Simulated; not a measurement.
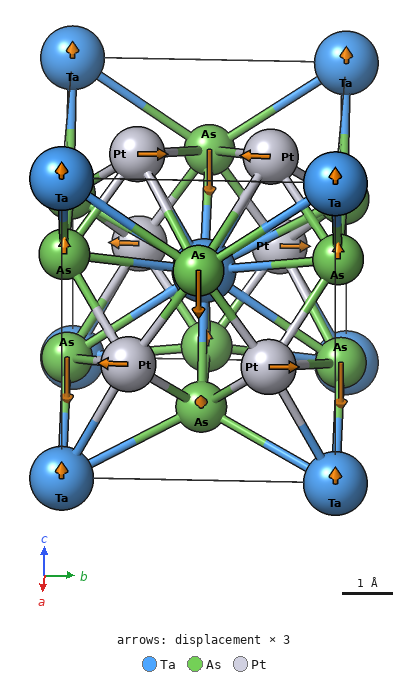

A relaxation of a crystal of TaAs$_{3}$Pt$_{2}$ (built on the PrCu3Pd2-44 type type). The starting structure is drawn; orange arrows show the displacements (the part carried along by the change of the cell is left out), magnified 3 times.

Style: ball-and-stick. Shown: the conventional cell (2 times the calculation's cell), from a free direction. Lengths and directions refer to the drawn axes.

Computed with DFT, r2SCAN+rVV10, plane waves, PAW.

The input:
```yaml
crystal:
  lattice:
    - [-2.6766441947, 2.7831297265, 3.4264572867]
    - [2.6766441947, -2.7831297265, 3.4264572867]
    - [2.6766441947, 2.7831297265, -3.4264572867]
  atoms:
    - { symbol: Ta, position: [-0.0023725052, -0.0023725052, 0.0] }
    - { symbol: As, position: [0.6444137901, 0.3937854309, 0.7493716408] }
    - { symbol: As, position: [0.6444137901, 0.8950421493, 0.2506283592] }
    - { symbol: As, position: [0.1989512665, 0.6989512665, 0.5] }
    - { symbol: Pt, position: [0.6260062546, 0.3822968292, 0.2437094254] }
    - { symbol: Pt, position: [0.1385874038, 0.3822968292, 0.7562905746] }
kpoints:
  mp_grid: { grid: [6, 6, 6] }
hamiltonian:
  xc: r2scan
  dispersion: rvv10
scf:
  occupations: { method: fermi_dirac, width: 0.03 }
relax:
  f_tol: 0.01
  cell: {}
  max_steps: 120
```

Command:
```bash
dft run input.yaml --threads 2 --pin off --max-ram 2211MiB --backend cpu --events-out ev --progress --plain --runs-dir out
```

Atoms of which element are displaced furthest, and by how much?

Answer. Arsenic: up to 0.38 Å, against 0.22 Å for platinum.

What happened in the run?

Answer. As4 moves most relative to the cell: 0.38 Å along −c. By element the largest moves are As 0.38 Å, Pt 0.22 Å, Ta 0.13 Å. The volume changes by +6.8 %, with a 5.353 → 5.086 Å (−5.0 %), b 5.566 → 6.577 Å (+18.2 %), c 6.853 → 6.517 Å (−4.9 %). Near-neighbour distances that change, for instance: Ta1–As4 3.455 → 4.105 Å, As2–As4 3.112 → 3.547 Å, Ta1–As2 3.247 → 3.632 Å, Ta1–As4 (another image) 3.011 → 2.666 Å. Among the angles between lasting bonds that change: Pt5–As4–Pt6 66.6° → 97.0°, As2–Pt5–As4 103.1° → 79.9°, Ta1–As4–Ta1 125.5° → 145.0°. The space group stays Imm2 (No. 44). After 11 accepted moves (14 points after the start) the energy has fallen by 110 meV per atom. The largest force component goes from 0.23 to 0.0022 eV/Å. Pressure: 1.24 GPa at the start and 0.01 GPa at the end. The line search rejected the trial step at point 9 of the run, counted from 0. The SCF was repeated twice at an unchanged geometry on a basis and grid sized afresh for the cell, which shifted the energy by 0.9 meV per atom at most.

Time and hardware: the r2SCAN+rVV10 relaxation behind this (6 atoms in its input) took 6.9 min on 2 threads of Arm Neoverse V2, with a peak memory of 0.91 GiB. The host was shared, so the time is rough. The program was a development build.
